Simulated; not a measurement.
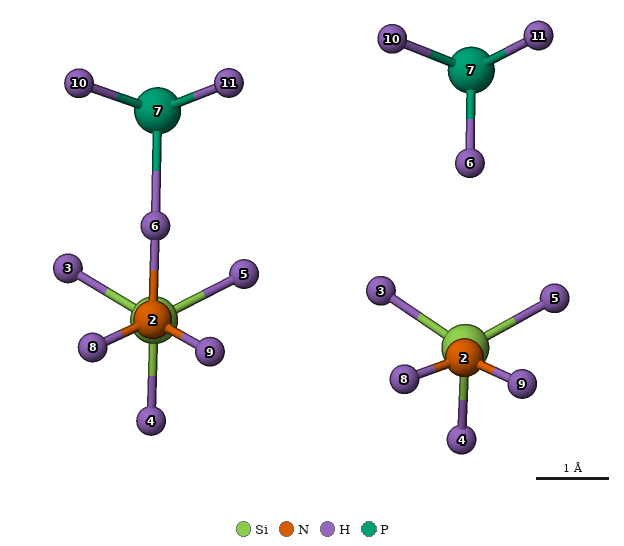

Two geometries of SiPNH8 (started from a transition state, displaced along its imaginary mode), drawn at one scale. One is the start of a relaxation, the other its converged end. Style: ball-and-stick. Shown from a free direction.

Level of theory: RKS PBE0-D4/def2-TZVP. (force threshold 0.005 eV/Å; at most 200 steps)

Q: Which of the two is the end point?

A: The right one is the relaxed one. After 19 geometry steps the energy has fallen by 28.6 kcal/mol. Largest force component: 1.4 eV/Å at the start, 0.0044 eV/Å at the end. The forces were under the threshold at step 16 (counted from 0), but the run went on from there. An H atom moves most after the best rigid fit: 0.89 Å. By element the largest moves are H 0.89 Å, P 0.59 Å, N 0.54 Å, Si 0.39 Å. Near-neighbour distances that change, for instance: H–N 1.316 → 2.740 Å, P–Si 3.162 → 4.127 Å, H–P 1.725 → 1.420 Å, N–Si 1.797 → 1.724 Å. Bonds break, among them: H–N (1.32 → 2.74 Å). Bond angles that change, for instance: N–Si–H 105.3° → 115.7°, Si–N–H 114.5° → 119.2°, Si–N–H 114.5° → 119.2°. Cost: 36 s on 4 threads of Arm Neoverse V1, on a shared host.
